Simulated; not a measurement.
# Run report: MoS₂, single-point calculation

- system: MoS₂ (slab, 12 atoms in the cell)
- method: DFT PBE+D3(BJ), scalar-relativistic, plane waves, PAW, PAW set soft_1, no spin polarisation

Figures and captions count atoms from 1; the log counts them from 0 in places.

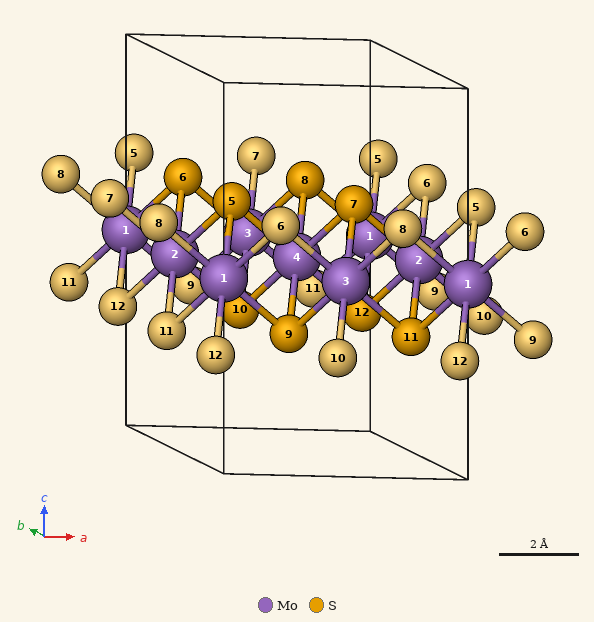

*The structure (ball-and-stick view of the cell of the calculation, with the vacuum cut short, seen slightly off an axis; neighbours outside the cell are drawn fainter; atoms are numbered from 1 in the order of the input). An atom can appear more than once, as a periodic image.*

Near neighbours in the periodic cell (some may lie outside the picture): Mo has 6 S at 2.42 Å; S has 3 Mo at 2.42 Å.

## Input
```yaml
crystal:
  lattice:
    - [6.2696385144, 0.0, 0.0]
    - [-3.1348192572, 5.4296662261, 0.0]
    - [0.0, 0.0, 20.3189729324]
  atoms:
    - { symbol: Mo, position: [0.0, 0.0, 0.2760713588] }
    - { symbol: Mo, position: [0.0, 0.5, 0.2760713588] }
    - { symbol: Mo, position: [0.5, 0.0, 0.2760713588] }
    - { symbol: Mo, position: [0.5, 0.5, 0.2760713588] }
    - { symbol: S, position: [0.1666666667, 0.3333333333, 0.3552823736] }
    - { symbol: S, position: [0.1666666667, 0.8333333333, 0.3552823736] }
    - { symbol: S, position: [0.6666666667, 0.3333333333, 0.3552823736] }
    - { symbol: S, position: [0.6666666667, 0.8333333333, 0.3552823736] }
    - { symbol: S, position: [0.3333333333, 0.1666666667, 0.1968603439] }
    - { symbol: S, position: [0.3333333333, 0.6666666667, 0.1968603439] }
    - { symbol: S, position: [0.8333333333, 0.1666666667, 0.1968603439] }
    - { symbol: S, position: [0.8333333333, 0.6666666667, 0.1968603439] }
basis:
  ecutwfc: 420
kpoints:
  mp_grid: { grid: [6, 6, 1] }
hamiltonian:
  xc: pbe
  pseudopotentials: { kind: paw, paw: { folder: soft_1 } }
  dispersion: d3bj
scf:
  occupations: { method: gaussian, width: 0.1 }
output:
  forces: true
  eigenvalues: true
efield:
  axis: 3
  dipole_correction: true
  ramp_width: 0.04
```

Machine: 2 threads of Arm Neoverse N1, 98 GiB of memory available, shared host.

Launched with:
```bash
dft run input.yaml --threads 2 --pin off --max-ram 6144MiB --backend cpu --events-out ev --progress --plain --runs-dir out
```

## What the program printed
```
Engine: dft, aarch64-unknown-linux-gnu
Pseudopotentials: kind: paw
Pseudopotential: Mo, paw, valence charge 14, recommended cutoff 420 eV (normal), [file]
Pseudopotential: S, paw, valence charge 6, recommended cutoff 420 eV (normal), [file]
Functional definition: PBE
  parameter kappa = 0.804
  parameter beta = 0.06672455060314922
  exchange = pbe_x(kappa = kappa, mu = beta*pi^2/3)
  correlation = pbe_c(beta = beta)
Crystal: 12 atoms, lattice volume = 691.699 Å³
Basis set: ecut = 420 eV, 13567 PW (Γ), exchange–correlation on 90×90×288 points (8 copies of the dense FFT grid, shifted against one another)
Bands: 64, of which v1, the nominal top of the filled ones, is band 52 counted from 1 (51 counted from 0)
Symmetry: 24 space group operations
k-points: 7 of 36 (time reversal used)
Non-local potential: Mo, projectors of the file, l = 0: 3, l = 1: 2, l = 2: 2, l = 3: 1
Non-local potential: S, projectors of the file, l = 0: 2, l = 1: 2, l = 2: 1
PAW form: soft (Blöchl's): semilocal exchange-correlation on the pseudo side does not see the compensation charge
PAW one-centre angular grid: Mo, 590 points (default); XC on 64 Gauss nodes
PAW one-centre angular grid: S, 110 points (default); XC on 64 Gauss nodes
Initial density: superposition of atomic densities (neutral atoms: chi_scale 0, normalization atom)
Initial wavefunctions: pseudopotential atomic-orbital guess
Functional: x = pbe(κ = 0.804, μ = 0.2195149727645171), c = pbe(β = 0.06672455060314922)
SCF iter   1: F=—  HF=-27058.013927 eV  |F-HF|=—  |Δ(HF+E_count)|=         —  Δρ=5.07e-2  dr2=3.03e1  ethr=3.10e-3  p=-0.000 e·Å  D=-1.18e-7 V/Å  ΔV_dip=0.00 eV  dr2_dipole=2.77e-8  V_vac-E_F(+/−)=5.44/5.44 eV  ⟨swp⟩=8.9  Hψ=2336  notcnv=0
efield: sawtooth ramp at fractional position 0.7561 (placed from the atoms, in the widest stretch of the axis that holds none; the zero of the levels goes with the place), width 0.0400; the density the first Hamiltonian is built on has a dipole p = -0.000 e·Å; the dipole correction subtracts the counter field D = -1.18e-7 V/Å, which shifts the + side's vacuum level by +0.00 eV against the − side's; the planar-averaged density in the ramp window peaks in size at 1.6e-6 e/Å³
preconditioner: auto → LDOS  [metal: Δε(μ)=0.081 eV  Ē_g=8.269 eV  σ=0.100 eV  W_gap=0.42  n_scr=78 (ndim 8)  ℏωp=12.0 eV  f_vac=0.654  D(μ)=8.10/eV (n_scr^D=38)  β→1.0]
SCF iter   2: F=—  HF=-27053.102635 eV  |F-HF|=—  |Δ(HF+E_count)|=    4.91e0  Δρ=2.65e-2  dr2=4.71e0  ethr=3.10e-3  p=-0.000 e·Å  D=-1.08e-4 V/Å  ΔV_dip=0.00 eV  dr2_dipole=3.15e-6  V_vac-E_F(+/−)=4.63/4.63 eV  ⟨swp⟩=4.3  Hψ=1248  notcnv=0  defer=27
SCF iter   3: F=—  HF=-27051.992783 eV  |F-HF|=—  |Δ(HF+E_count)|=    1.11e0  Δρ=7.78e-3  dr2=5.38e-1  ethr=3.10e-3  p=0.000 e·Å  D=8.88e-5 V/Å  ΔV_dip=-0.00 eV  dr2_dipole=1.50e-7  V_vac-E_F(+/−)=5.27/5.27 eV  ⟨swp⟩=3.7  Hψ=1102  notcnv=0  defer=30
SCF iter   4: F=—  HF=-27051.838610 eV  |F-HF|=—  |Δ(HF+E_count)|=   1.54e-1  Δρ=1.41e-3  dr2=1.66e-2  ethr=5.17e-4  p=0.000 e·Å  D=2.34e-5 V/Å  ΔV_dip=-0.00 eV  dr2_dipole=2.50e-8  V_vac-E_F(+/−)=5.12/5.12 eV  ⟨swp⟩=2.7  Hψ=884  notcnv=0  defer=30
SCF iter   5: F=—  HF=-27051.836925 eV  |F-HF|=—  |Δ(HF+E_count)|=   1.69e-3  Δρ=2.56e-4  dr2=5.04e-4  ethr=1.60e-5  p=0.000 e·Å  D=9.83e-6 V/Å  ΔV_dip=-0.00 eV  dr2_dipole=1.64e-8  V_vac-E_F(+/−)=5.09/5.09 eV  ⟨swp⟩=2.1  Hψ=771  notcnv=0  defer=30
SCF iter   6: F=—  HF=-27051.837062 eV  |F-HF|=—  |Δ(HF+E_count)|=   1.37e-4  Δρ=5.90e-5  dr2=1.79e-5  ethr=4.85e-7  p=0.000 e·Å  D=1.88e-6 V/Å  ΔV_dip=-0.00 eV  dr2_dipole=6.88e-10  V_vac-E_F(+/−)=5.09/5.09 eV  ⟨swp⟩=3.3  Hψ=955  notcnv=0  defer=30
SCF iter   7: F=—  HF=-27051.837025 eV  |F-HF|=—  |Δ(HF+E_count)|=   3.72e-5  Δρ=1.44e-5  dr2=1.40e-6  ethr=1.72e-8  p=0.000 e·Å  D=6.45e-7 V/Å  ΔV_dip=-0.00 eV  dr2_dipole=2.29e-10  V_vac-E_F(+/−)=5.09/5.09 eV  ⟨swp⟩=3.0  Hψ=904  notcnv=0  defer=30
SCF iter   8: F=-27051.837025 eV  HF=-27051.837025 eV  |F-HF|=7.27e-9  |Δ(HF+E_count)|=   4.29e-7  Δρ=3.55e-6  dr2=8.87e-8  ethr=9.62e-11  p=0.000 e·Å  D=2.95e-7 V/Å  ΔV_dip=-0.00 eV  dr2_dipole=1.36e-11  V_vac-E_F(+/−)=5.09/5.09 eV  ⟨swp⟩=13.7  Hψ=2701  notcnv=0
SCF 1 converged in 8 iterations: F = -27051.837025 eV  dr2 = 8.87e-8
  greatest PAW one-centre occupation: 0.999 electrons in one spin orbital (limit 2), on the Mo atom at site 3 (counted from 0), in its partial waves of l = 0
```

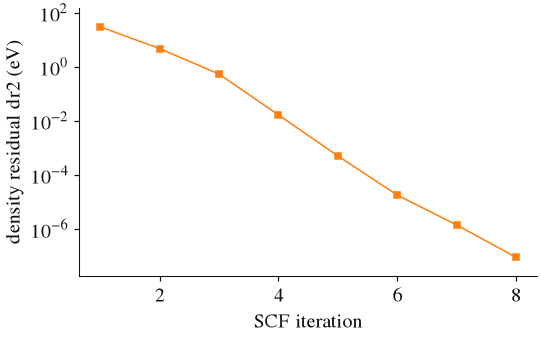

*Convergence of the self-consistent field: density residual dr2 against the SCF iteration.*

The residual falls at every step.

```
SCF converged after 8 iterations
Free energy (F): -27051.837025 eV
Harris-Foulkes:  -27051.837025 eV  (|F-HF|=7.27e-9)
Internal energy: -27051.797244 eV  (E = F + TS)
E sigma→0 (E₀):  -27051.817135 eV
Entropy (-TS):   -0.039781 eV (-3.315 meV/atom)
Fermi energy:    -0.069727 eV
Dipole field:    D = -0.000002 V/Å  (p = -0.000009 e·Å, saw-weighted, corrected)
Work function:   Φ+ = 5.0886 eV   Φ− = 5.0886 eV
Levels:          The Fermi level and band energies are counted from a zero that moves with the ramp; work functions are not
--- Per-component energies (eV) ---
  E_band       = -1782.823064
  E_kinetic    = 2534.569278
  E_local      = -66421.462955  (includes V_loc(G=0)·N_el)
  E_nonlocal   = 868.570396
  E_hartree    = 31744.816857
  E_xc         = -1415.487542
  E_vxc        = -1539.812049  (∫ρ·V_xc dr)
  E_paw        = -17714.624069  (= ΣΔE_a)
  E_vpaw       = -714.330335  (= ΣTr[D̂ρ^β])
  E_aug_tail   = 0.000183  (compensation charges beyond the density's cutoff)
  E_efield     = 0.000000  (sawtooth field / dipole correction)
  E_vefield    = 0.000000  (∫n·V_field dr)
  E_ewald      = 23355.676660
  E_disp       = -3.856051  (pairwise vdW)
  E_smearing   = -0.039781  (= −TS)
  E_closure    = 0.000000  (closes the sum)
  Σ components = -27051.837025   (vs F -27051.837025, Δ=0.00e0)
--- Forces (eV/Å), atoms counted from 1 ---
  atom   1  Mo     0.00000000     0.00000000     0.00000271
  atom   2  Mo     0.00000000     0.00000000     0.00000271
  atom   3  Mo     0.00000000     0.00000000     0.00000271
  atom   4  Mo     0.00000000     0.00000000     0.00000271
  atom   5  S     -0.00000000     0.00000000    -0.00740784
  atom   6  S     -0.00000000     0.00000000    -0.00740784
  atom   7  S     -0.00000000     0.00000000    -0.00740784
  atom   8  S     -0.00000000     0.00000000    -0.00740784
  atom   9  S      0.00000000    -0.00000000     0.00740992
  atom  10  S      0.00000000    -0.00000000     0.00740992
  atom  11  S      0.00000000    -0.00000000     0.00740992
  atom  12  S      0.00000000    -0.00000000     0.00740992
  max |Σ_I F_I| component: 1.92e-5 eV/Å
--- Band table (eV; the first three rows and the last of 7) ---
  k-point 0: bands = ["-61.8398", "-61.7945", "-61.7945", "-61.7945", "-36.1945", "-36.1945", "-36.1945", "-35.9158", "-35.8702", "-35.8702", "-35.8702", "-35.8295", "-35.8295", "-35.8295", "-35.7720", "-35.7720", "-15.0355", "-13.9196", "-13.3856", "-13.3856", "-13.3856", "-12.6054", "-12.6054", "-12.6054", "-7.1269", "-7.1269", "-7.1269", "-6.5526", "-5.4255", "-5.4255", "-5.4255", "-5.0217", "-5.0217", "-5.0217", "-4.0198", "-4.0198", "-4.0198", "-3.7673", "-3.7673", "-3.1871", "-2.9061", "-2.9061", "-2.9061", "-2.3142", "-2.3142", "-2.3142", "-1.5419", "-1.5419", "-1.5419", "-1.2123", "-0.9148", "-0.9148", "-0.1050", "-0.1050", "1.2243", "1.2243", "1.2243", "1.8188", "1.8188", "1.8188", "3.1682", "3.1682", "3.3274", "3.3274"]
  k-point 1: bands = ["-61.8368", "-61.7976", "-61.7945", "-61.7945", "-36.1789", "-36.1789", "-36.1671", "-35.9101", "-35.8866", "-35.8866", "-35.8637", "-35.8354", "-35.8296", "-35.8296", "-35.8012", "-35.7786", "-14.9219", "-13.8779", "-13.4455", "-13.3429", "-13.3429", "-12.8240", "-12.6678", "-12.6678", "-6.9303", "-6.9303", "-6.7546", "-6.4049", "-5.6502", "-5.5314", "-5.5314", "-4.8246", "-4.8246", "-4.6435", "-4.2859", "-4.1161", "-4.1161", "-3.9511", "-3.7022", "-3.0896", "-2.9375", "-2.9375", "-2.8037", "-2.8037", "-2.7871", "-2.1948", "-1.5955", "-1.5934", "-1.2876", "-1.2361", "-1.2361", "-1.1517", "0.0431", "0.2385", "1.0866", "1.0866", "1.1280", "1.5057", "1.7421", "1.7421", "2.8034", "2.9545", "2.9545", "3.1120"]
  k-point 2: bands = ["-61.8285", "-61.8059", "-61.7945", "-61.7945", "-36.1407", "-36.1407", "-36.0914", "-35.9265", "-35.9265", "-35.8947", "-35.8798", "-35.8512", "-35.8459", "-35.8296", "-35.8296", "-35.7968", "-14.5974", "-13.7589", "-13.6621", "-13.2693", "-13.2254", "-13.2254", "-12.8227", "-12.8227", "-6.4371", "-6.4371", "-6.0016", "-5.9571", "-5.6307", "-5.6307", "-5.5484", "-4.9258", "-4.6187", "-4.5802", "-4.5802", "-4.1846", "-4.1846", "-3.7714", "-3.6977", "-3.6977", "-3.5784", "-3.0493", "-3.0493", "-3.0188", "-2.9542", "-2.3081", "-1.9820", "-1.7512", "-1.7464", "-1.2596", "-0.6989", "-0.6989", "0.2161", "0.6026", "0.6026", "0.6303", "0.9173", "0.9537", "1.7453", "1.7453", "2.3249", "2.3693", "2.3693", "3.0527"]
  k-point 6: bands = ["-61.8116", "-61.8116", "-61.8116", "-61.7889", "-36.0665", "-36.0665", "-36.0188", "-36.0188", "-36.0188", "-35.8642", "-35.8642", "-35.8642", "-35.8526", "-35.8526", "-35.8526", "-35.8190", "-13.8466", "-13.8466", "-13.8466", "-13.4858", "-13.4858", "-13.4858", "-12.7894", "-12.7894", "-5.7623", "-5.7623", "-5.5768", "-5.5228", "-5.5228", "-5.5228", "-5.1221", "-5.1221", "-5.1221", "-4.7390", "-4.7390", "-4.7390", "-3.9844", "-3.9844", "-3.9101", "-3.6625", "-3.6625", "-3.6625", "-3.2708", "-3.2708", "-3.2708", "-2.1927", "-2.1927", "-2.1927", "-0.8565", "-0.8565", "-0.8565", "-0.0395", "-0.0395", "-0.0395", "0.3624", "0.3624", "0.9584", "1.1898", "1.1898", "1.1898", "2.2496", "2.2496", "2.2496", "3.2080"]
```

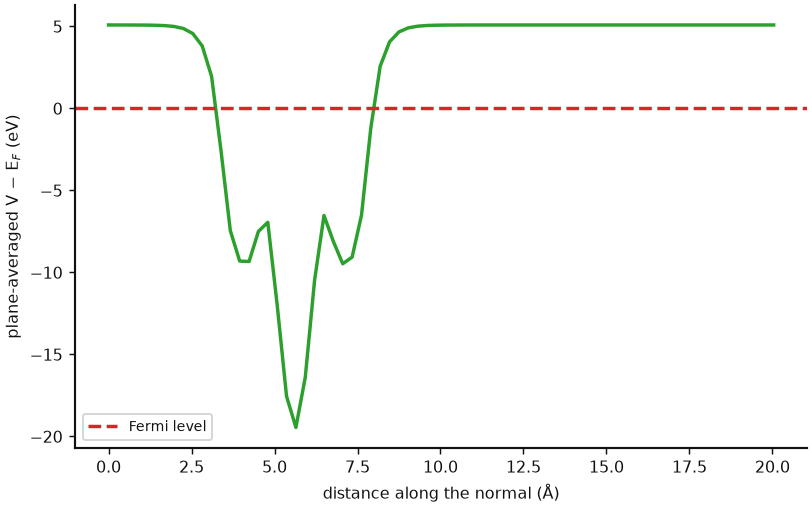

*Plane average of the electrostatic potential energy of an electron across the cell, from the Fermi level.*

The vacuum level lies 5.09 eV above the Fermi level.

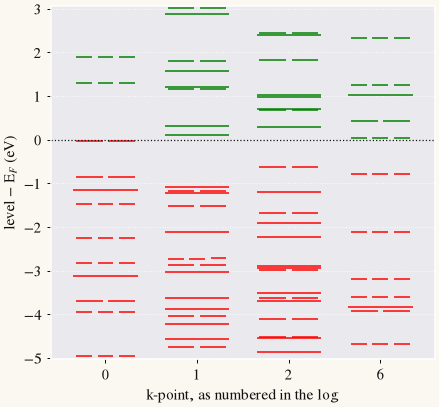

*Kohn–Sham levels near the Fermi level (dotted) at the few k-points that the log prints; levels within 0.02 eV of each other stand side by side.*

The system is metallic on the full mesh.

## Results in brief

```json
{"quantity": "outcome", "value": "converged"}
{"quantity": "electrons treated", "value": "104"}
{"quantity": "free energy", "value": "−27051.8370 eV"}
{"quantity": "work function, top face", "value": "5.09 eV"}
{"quantity": "work function, bottom face", "value": "5.09 eV"}
{"quantity": "Fermi energy", "value": "−0.070 eV"}
{"quantity": "gap on the k-point mesh", "value": "none (metallic)"}
{"quantity": "work function (upper face)", "value": "5.09 eV"}
{"quantity": "largest force (length of the vector)", "value": "0.007 eV/Å"}
{"quantity": "wall time", "value": "25 s (CPU time 47 s)"}
{"quantity": "peak memory", "value": "0.94 GiB"}
```
